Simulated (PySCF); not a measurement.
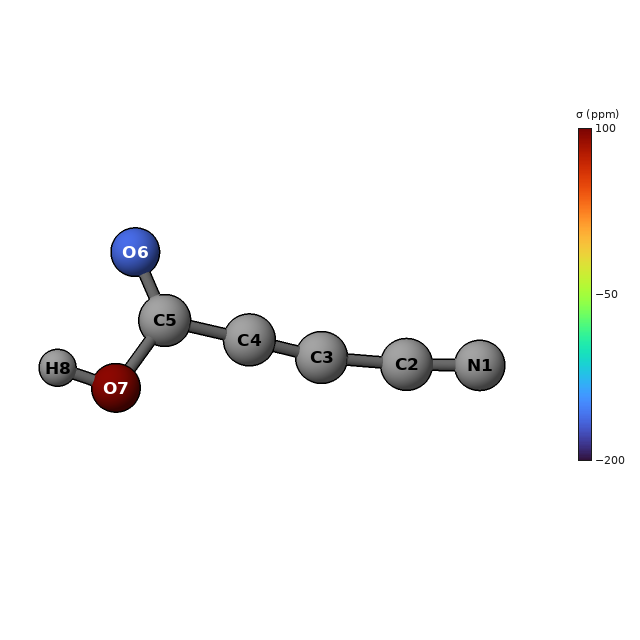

Atoms are coloured by their isotropic NMR shieldings (O only, the others grey). Geometry: a frame of a GFN2-xTB molecular-dynamics simulation, not a minimum. Properties computed with GIAO PBE0/pcSseg-1 NMR shielding, non-relativistic, gas phase (PySCF 2.14.0).

List the isotropic NMR shieldings of the O atoms.

| atom | σ (ppm) |
| --- | --- |
| O6 | −163.4 |
| O7 | 94.8 |

Time and hardware: the PBE0/pcSseg-1 NMR shielding run behind this (8 atoms in its input) took 19 s on one thread (processor not recorded).
